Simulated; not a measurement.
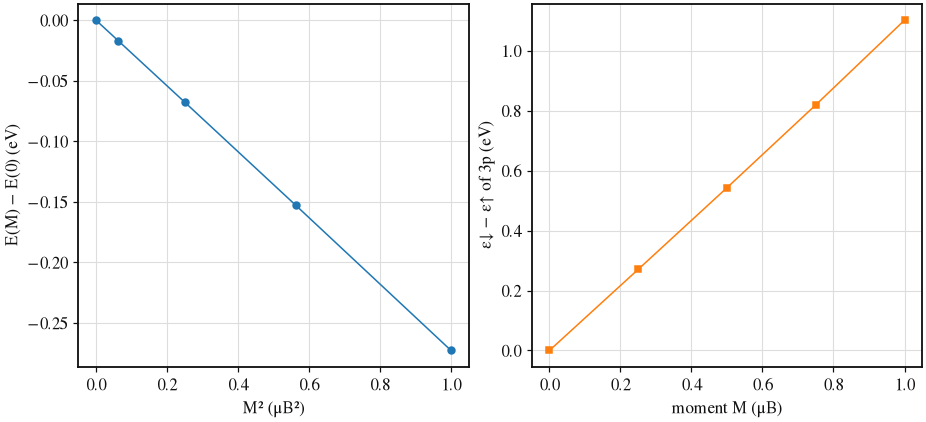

For Si⁺ in [Ne] 3s2 3p1, the spin moment of the 3p shell is fixed at a series of values. Theory: scalar-relativistic Kohn-Sham, PBE, spin-polarised, spherical densities, finite nucleus (computed with the in-house radial solver). The plot shows the energy and the exchange splitting.

> What is the spin-polarisation energy, and which exchange integral follows?

The energy falls with the moment, to −0.273 eV at M = 1 μB, the largest moment run; with one electron or hole in the shell the exact energy would hardly depend on M, so most of the fall is the functional's fractional-spin error. A fit E = −I M²/4 gives an exchange integral I of about 1.1 eV, and the exchange splitting grows nearly in proportion to M, to 1.10 eV (1.1 eV per μB).

Timing: 5 timed runs behind this needed 0.16 to 0.18 s of wall time each (median 0.16 s), on one thread (processor not recorded).
